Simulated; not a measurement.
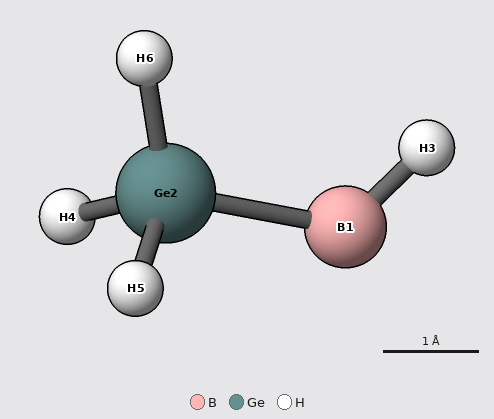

Figure 1. The starting structure (ball-and-stick view, seen at a tilt; atoms are numbered from 1 in the order of the input). Sticks mark near contacts. Bond lengths as drawn: B–Ge 2.06 Å, B–H 1.19 Å and Ge–H 1.54 Å.

# Geometry relaxation, with input and output: GeBH4

System: GeBH4, multiplicity 2.
Method: PBE0/def2-SVP, UKS.

Figures and captions count atoms from 1; the log counts them from 0 in places.

### Input
```yaml
crystal:
  periodic: [false, false, false]
  atoms:
    - {symbol: B, position_ang: [0.007500, -1.219800, 0.268100]}
    - {symbol: Ge, position_ang: [0.048900, 0.786100, -0.183400]}
    - {symbol: H, position_ang: [0.997700, -1.849300, 0.488600]}
    - {symbol: H, position_ang: [-0.601100, 1.019700, -1.562200]}
    - {symbol: H, position_ang: [-0.799800, 1.566200, 0.840700]}
    - {symbol: H, position_ang: [1.452500, 1.413700, -0.210300]}
basis:
  gaussian:
    orbitals: def2-SVP
magnetization:
  spin_polarized: true
  initial_magnetization: 1
hamiltonian:
  xc: {name: PBE0}
relax: {}
```

Run on 1 thread of Arm Neoverse V2, 24 GiB of memory available, shared host.

Launched with:
```bash
dft run run.yaml --threads 1 --pin off --max-ram 3480MiB --events-out events.jsonl --progress --plain --runs-dir runs
```

### Output
```
The last accepted step is kept in runs//last_step.txt (removed where the run ends without a failure and the disk answers)
Functional definition: PBE0
  name "PBE0"
  parameter a = 0.25
  parameter kappa = 0.804
  parameter beta = 0.06672455060314922
  exchange = (1 - a)*pbe_x(kappa = kappa, mu = beta*pi^2/3) + a*exact_x
  correlation = pbe_c(beta = beta)
724 factors; integrals over basis functions are off by at most 3.5e-4 eV
mean field evaluation 1: about -57240.0371 eV, gradient 1.0e1 eV
mean field evaluation 2: about -57240.3479 eV, gradient 7.8e0 eV
mean field evaluation 4: about -57240.4688 eV, gradient 2.7e-1 eV
mean field evaluation 8: about -57240.4783 eV, gradient 1.1e-2 eV
mean field evaluation 16: about -57240.4783 eV, gradient 5.2e-5 eV
mean field -57240.47830990 eV, -2103.5487788991 hartree, gradient 5.2e-5 eV, S^2 0.752615; 2 other end points of the search recorded, 0 dependent functions left out
the calculation of the forces begins
reference -57240.47833530 eV, -2103.5487798324 hartree; 21, 20 occupied and 45, 46 virtual orbitals, 724 factors
relax step   1: F+E_penalty+E_count = -57240.47830990 eV  Δ(F+E_penalty+E_count) = +0.000e0 eV  max|allowed force component| = 5.410e-1 eV/Å  Δτ_max = 0.0000 Å  (38 SCF iters, accepted)
these checks for a lower state are left out or cut short: starts, cluster_reference, orbital_swaps, neighbouring_geometries, increment
724 factors; integrals over basis functions are off by at most 3.3e-4 eV
mean field -57240.51814372 eV, -2103.5502427649 hartree, gradient 2.2e-5 eV, S^2 0.753011; 0 other end points of the search recorded, 0 dependent functions left out
the calculation of the forces begins
reference -57240.51816916 eV, -2103.5502437000 hartree; 21, 20 occupied and 45, 46 virtual orbitals, 724 factors
relax step   2: F+E_penalty+E_count = -57240.51814372 eV  Δ(F+E_penalty+E_count) = -3.983e-2 eV  max|allowed force component| = 2.574e-1 eV/Å  Δτ_max = 0.1349 Å  (34 SCF iters, accepted)
these checks for a lower state are left out or cut short: starts, cluster_reference, orbital_swaps, neighbouring_geometries, increment
724 factors; integrals over basis functions are off by at most 3.3e-4 eV
mean field evaluation 32: about -57240.5298 eV, gradient 1.8e-4 eV
mean field -57240.52983763 eV, -2103.5506725081 hartree, gradient 1.9e-5 eV, S^2 0.752974; 0 other end points of the search recorded, 0 dependent functions left out
the calculation of the forces begins
reference -57240.52986305 eV, -2103.5506734425 hartree; 21, 20 occupied and 45, 46 virtual orbitals, 724 factors
relax step   3: F+E_penalty+E_count = -57240.52983763 eV  Δ(F+E_penalty+E_count) = -1.169e-2 eV  max|allowed force component| = 1.353e-1 eV/Å  Δτ_max = 0.0446 Å  (36 SCF iters, accepted)
these checks for a lower state are left out or cut short: starts, cluster_reference, orbital_swaps, neighbouring_geometries, increment
724 factors; integrals over basis functions are off by at most 3.4e-4 eV
mean field -57240.53334209 eV, -2103.5508012948 hartree, gradient 2.1e-5 eV, S^2 0.753042; 0 other end points of the search recorded, 0 dependent functions left out
the calculation of the forces begins
reference -57240.53336765 eV, -2103.5508022339 hartree; 21, 20 occupied and 45, 46 virtual orbitals, 724 factors
relax step   4: F+E_penalty+E_count = -57240.53334209 eV  Δ(F+E_penalty+E_count) = -3.504e-3 eV  max|allowed force component| = 7.035e-2 eV/Å  Δτ_max = 0.0350 Å  (36 SCF iters, accepted)
these checks for a lower state are left out or cut short: starts, cluster_reference, orbital_swaps, neighbouring_geometries, increment
724 factors; integrals over basis functions are off by at most 3.3e-4 eV
mean field -57240.53439981 eV, -2103.5508401653 hartree, gradient 1.3e-5 eV, S^2 0.753075; 0 other end points of the search recorded, 0 dependent functions left out
the calculation of the forces begins
reference -57240.53442546 eV, -2103.5508411078 hartree; 21, 20 occupied and 45, 46 virtual orbitals, 724 factors
relax step   5: F+E_penalty+E_count = -57240.53439981 eV  Δ(F+E_penalty+E_count) = -1.058e-3 eV  max|allowed force component| = 1.155e-2 eV/Å  Δτ_max = 0.0207 Å  (32 SCF iters, accepted)
these checks for a lower state are left out or cut short: starts, cluster_reference, orbital_swaps, neighbouring_geometries, increment
724 factors; integrals over basis functions are off by at most 3.3e-4 eV
mean field -57240.53439370 eV, -2103.5508399406 hartree, gradient 2.5e-5 eV, S^2 0.753077; 0 other end points of the search recorded, 0 dependent functions left out
the calculation of the forces begins
reference -57240.53441934 eV, -2103.5508408831 hartree; 21, 20 occupied and 45, 46 virtual orbitals, 724 factors
relax step   6: F+E_penalty+E_count = -57240.53439370 eV  Δ(F+E_penalty+E_count) = +6.115e-6 eV  max|allowed force component| = 8.639e-3 eV/Å  Δτ_max = 0.0043 Å  (30 SCF iters, rejected (line search))
these checks for a lower state are left out or cut short: starts, cluster_reference, orbital_swaps, neighbouring_geometries, increment
724 factors; integrals over basis functions are off by at most 3.4e-4 eV
mean field -57240.53441445 eV, -2103.5508407034 hartree, gradient 2.3e-5 eV, S^2 0.753083; 0 other end points of the search recorded, 0 dependent functions left out
the calculation of the forces begins
reference -57240.53444011 eV, -2103.5508416463 hartree; 21, 20 occupied and 45, 46 virtual orbitals, 724 factors
relax step   7: F+E_penalty+E_count = -57240.53441445 eV  Δ(F+E_penalty+E_count) = -1.464e-5 eV  max|allowed force component| = 5.920e-4 eV/Å  Δτ_max = 0.0018 Å  (30 SCF iters, accepted)
724 factors; integrals over basis functions are off by at most 3.4e-4 eV
mean field evaluation 64: about -57240.5189 eV, gradient 1.3e0 eV
```

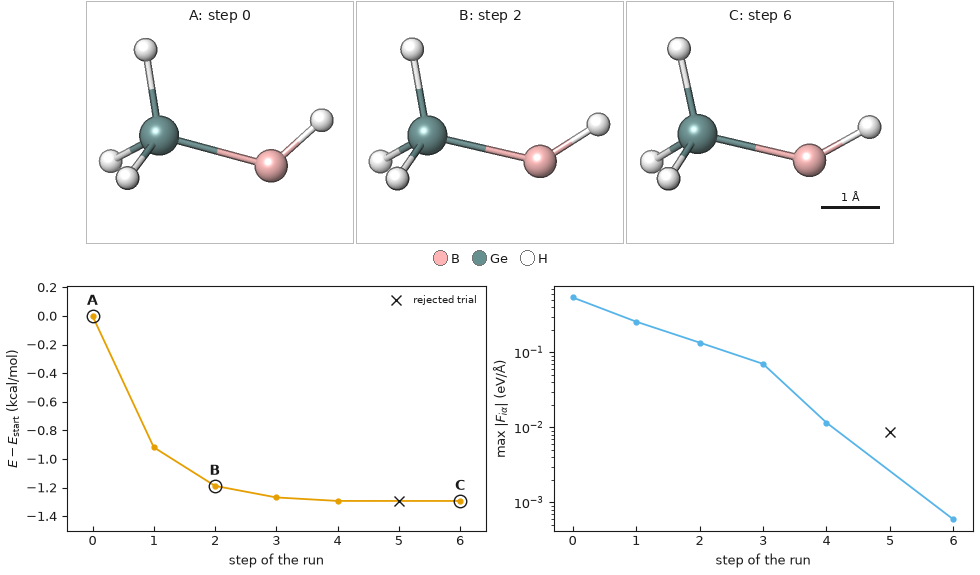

Figure 2. Frames of the relaxation (ball-and-stick view, seen at a tilt) above the curves, on which the letters mark them (the first geometry is step 0 here and step 1 in the log).

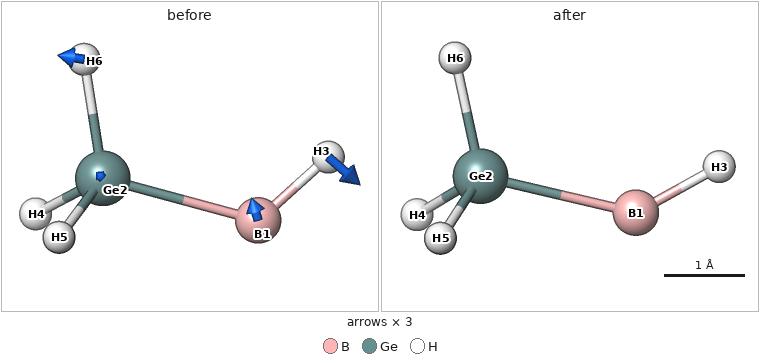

Figure 3. Before (left) and after (right) the relaxation, at one scale (ball-and-stick view, seen at a tilt). The blue arrows give the displacements, magnified 3 times. Over 6 geometry steps the energy falls by 1.29 kcal/mol. Largest force component: 0.54 eV/Å at the start, 0.00059 eV/Å at the end. The line search rejected the trial step at point 5 (counted from 0) and went back. H3 moves most after the best rigid fit: 0.19 Å. Largest moves by element: H 0.19 Å, B 0.10 Å, Ge 0.04 Å. Among the contacts that change: B1–Ge2 2.057 → 2.039 Å, B1–H3 1.194 → 1.205 Å, Ge2–H6 1.538 → 1.546 Å. Among the angles that change: Ge2–B1–H3 122.6° → 137.8°. (Atoms are counted from 1 in the order of the input.)

```
mean field -57240.53441445 eV, -2103.5508407034 hartree, gradient 2.3e-5 eV, S^2 0.753083; 3 other end points of the search recorded, 0 dependent functions left out
the calculation of the forces begins
reference -57240.53444011 eV, -2103.5508416463 hartree; 21, 20 occupied and 45, 46 virtual orbitals, 724 factors
Total energy: -57240.53444011 eV, -2103.5508416463 hartree
Atom 0 at     0.094971    -1.166155     0.263573 Å, force    -0.000140    -0.000131     0.000133 eV/Å
Atom 1 at     0.067673     0.821278    -0.189519 Å, force     0.000273    -0.000456     0.000065 eV/Å
Atom 2 at     0.914957    -2.012150     0.517702 Å, force    -0.000379     0.000400    -0.000209 eV/Å
Atom 3 at    -0.606513     0.997134    -1.565335 Å, force     0.000148    -0.000255    -0.000096 eV/Å
Atom 4 at    -0.806992     1.548159     0.851942 Å, force     0.000182    -0.000151     0.000167 eV/Å
Atom 5 at     1.441604     1.528335    -0.236863 Å, force    -0.000083     0.000592    -0.000061 eV/Å
Dipole moment:     0.091525    -0.019576     0.011600 e Å
```

### Trajectory as extended XYZ (Å, eV, eV/Å), 7 frames, from step=1 to step=7
```
6
Properties=species:S:1:pos:R:3:forces:R:3 step=1 energy=-57240.47831
B     0.0075   -1.2198    0.2681    0.1258   0.5410  -0.1124
Ge    0.0489    0.7861   -0.1834   -0.3862  -0.0456  -0.0222
H     0.9977   -1.8493    0.4886    0.1316  -0.5148   0.1267
H    -0.6011    1.0197   -1.5622    0.0051   0.0020  -0.0257
H    -0.7998    1.5662    0.8407    0.0003   0.0144   0.0238
H     1.4525    1.4137   -0.2103    0.1234   0.0028   0.0098
6
Properties=species:S:1:pos:R:3:forces:R:3 step=2 energy=-57240.51814
B     0.0878   -1.1870    0.2671    0.1228  -0.0618   0.0241
Ge    0.0260    0.8169   -0.1922    0.1077  -0.1452   0.0407
H     0.9818   -1.9802    0.5169   -0.2574   0.2219  -0.0709
H    -0.6164    1.0435   -1.5769    0.0057  -0.0651   0.0357
H    -0.8164    1.5938    0.8412    0.0085  -0.0745  -0.0025
H     1.4427    1.4297   -0.2146    0.0127   0.1247  -0.0271
6
Properties=species:S:1:pos:R:3:forces:R:3 step=3 energy=-57240.52984
B     0.0784   -1.1810    0.2651    0.1059   0.0105   0.0059
Ge    0.0447    0.8167   -0.1907    0.0729  -0.0768   0.0234
H     0.9558   -1.9797    0.5145   -0.1353   0.0691  -0.0264
H    -0.6089    1.0182   -1.5725   -0.0098  -0.0175   0.0104
H    -0.8093    1.5692    0.8493   -0.0088  -0.0206  -0.0032
H     1.4450    1.4732   -0.2242   -0.0250   0.0353  -0.0100
6
Properties=species:S:1:pos:R:3:forces:R:3 step=4 energy=-57240.53334
B     0.0893   -1.1669    0.2639    0.0061  -0.0463   0.0088
Ge    0.0631    0.8168   -0.1892    0.0068   0.0049   0.0010
H     0.9270   -1.9960    0.5149   -0.0075  -0.0219   0.0048
H    -0.6080    1.0042   -1.5603   -0.0220  -0.0048  -0.0703
H    -0.8073    1.5514    0.8442   -0.0330   0.0277   0.0609
H     1.4416    1.5071   -0.2321    0.0495   0.0404  -0.0052
6
Properties=species:S:1:pos:R:3:forces:R:3 step=5 energy=-57240.53440
B     0.0941   -1.1675    0.2628    0.0011   0.0116  -0.0003
Ge    0.0674    0.8209   -0.1895   -0.0113  -0.0060  -0.0004
H     0.9162   -2.0110    0.5183   -0.0004  -0.0031   0.0001
H    -0.6064    0.9979   -1.5656    0.0004  -0.0009   0.0028
H    -0.8065    1.5490    0.8521    0.0008  -0.0046  -0.0022
H     1.4410    1.5273   -0.2367    0.0095   0.0030   0.0000
6
Properties=species:S:1:pos:R:3:forces:R:3 step=6 energy=-57240.53439 accepted=F
B     0.0941   -1.1662    0.2668    0.0007   0.0062  -0.0086
Ge    0.0675    0.8209   -0.1897   -0.0081  -0.0027   0.0045
H     0.9159   -2.0119    0.5155    0.0002  -0.0024   0.0022
H    -0.6059    0.9978   -1.5660    0.0003  -0.0051   0.0040
H    -0.8071    1.5483    0.8516    0.0003   0.0019  -0.0017
H     1.4411    1.5277   -0.2367    0.0065   0.0021  -0.0003
6
Properties=species:S:1:pos:R:3:forces:R:3 step=7 energy=-57240.53441
B     0.0950   -1.1662    0.2636   -0.0001  -0.0001   0.0001
Ge    0.0677    0.8213   -0.1895    0.0003  -0.0005   0.0001
H     0.9150   -2.0122    0.5177   -0.0004   0.0004  -0.0002
H    -0.6065    0.9971   -1.5653    0.0001  -0.0003  -0.0001
H    -0.8070    1.5482    0.8519    0.0002  -0.0002   0.0002
H     1.4416    1.5283   -0.2369   -0.0001   0.0006  -0.0001
```

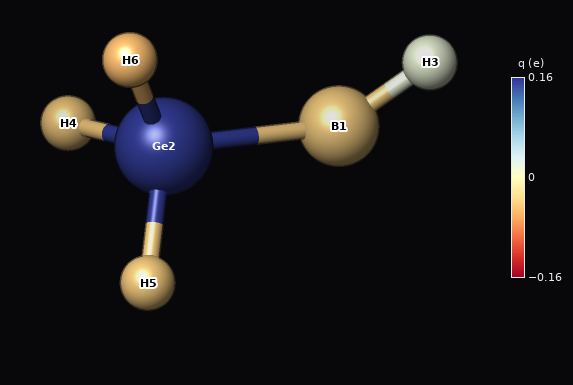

Figure 4. Mulliken charges, as the colour of each atom (ball-and-stick view, seen at a tilt; atoms are numbered from 1 in the order of the input). By element: B −0.04, Ge +0.16 and H −0.05 to +0.02 e.

### Summary

- outcome: converged
- total energy: −2103.550842 hartree
- basis functions: 66
- largest force: 0.001 eV/Å
- ⟨S²⟩: 0.753
- SCF solution under orbital rotations: stable
- dipole moment: 0.45 D
- wall time: 20 s
- peak memory: 0.16 GiB
